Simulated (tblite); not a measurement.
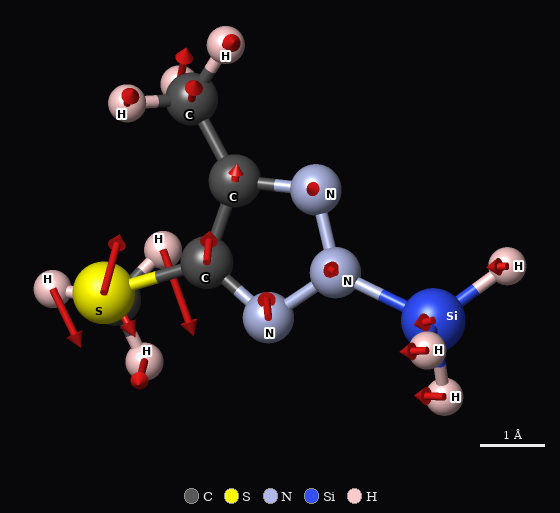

A relaxation of C4H9N3SSi. The starting structure is drawn; red arrows show the displacements, at their true length. The two geometries are superimposed by the best rigid fit.

A ball-and-stick model, seen at a tilt.

Computed with tblite 0.8.0, GFN2-xTB geometry optimisation, gas phase. 

### What happened in the run?

The energy falls by 0.642 eV in 169 geometry steps. The atom that moves furthest after the best rigid fit is an H atom (1.46 Å). Largest moves by element: H 1.46 Å, S 1.34 Å, N 0.84 Å, C 0.74 Å, Si 0.43 Å. Near-neighbour distances that change, for instance: C–S 1.792 → 1.736 Å, C–C 1.376 → 1.422 Å, C–H 1.125 → 1.085 Å, C–N 1.348 → 1.316 Å. Among the angles between lasting bonds that change: N–Si–H 113.7° → 105.5°, H–Si–H 107.2° → 114.6°, H–Si–H 106.9° → 112.9°. Among other motions, torsion angles change about C–S by about 85°, C–S by about 25°, N–Si by about 25°.
